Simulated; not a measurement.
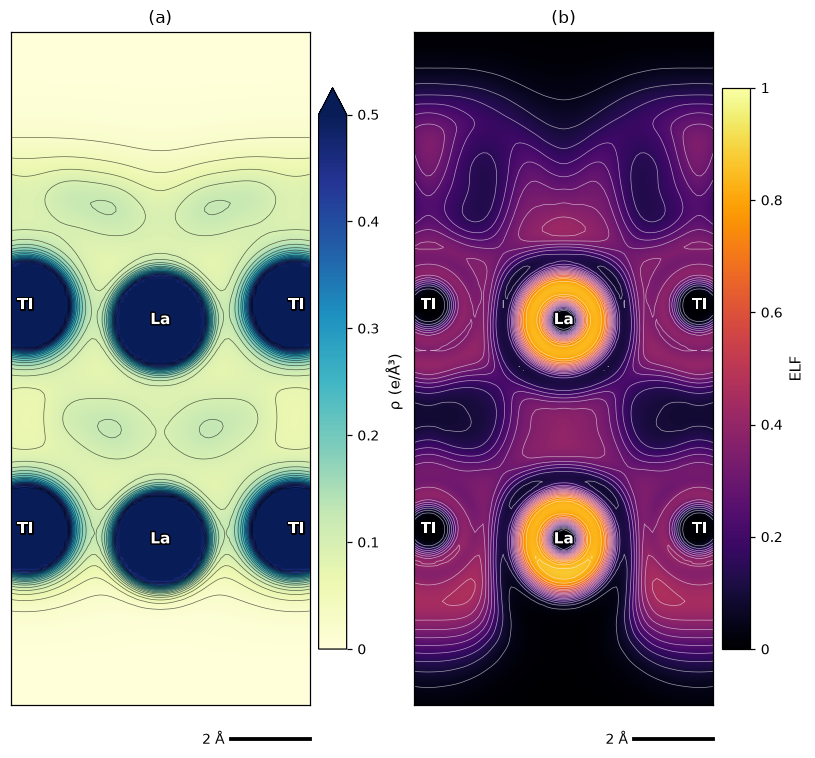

Figure 1: LaTl (slab). (a) valence pseudo-density; (b) ELF on the (110) plane of the calculation cell, a cut from vacuum to vacuum.

Built by placing these elements on a known structure type.

Level of theory: DFT r2SCAN, scalar-relativistic, plane waves, PAW.

In a PAW calculation such maps are meaningful between the atoms, not at the nuclei.

### Read the bonding off the picture.

The section cuts through La and Tl sites. La–Tl (3.45 Å): ρ is about 0.13 e/Å³ halfway; the ELF is about 0.15 at the midpoint; no shared electron pair shows on this line. The density dies away to nearly zero in the vacuum. The features right at La lie inside the PAW spheres, where the map follows smoothed inner orbitals and isn't to be read closely.

### Does the calculation make it a metal, or give it a gap?

It is gapless in this calculation (a metal or semimetal).

Run time: the r2SCAN single point behind this (8 atoms in its input) took 3 min of wall time on 4 threads of Arm Neoverse V2, with a peak memory of 3.3 GiB. The host was shared, and the program was a development build.
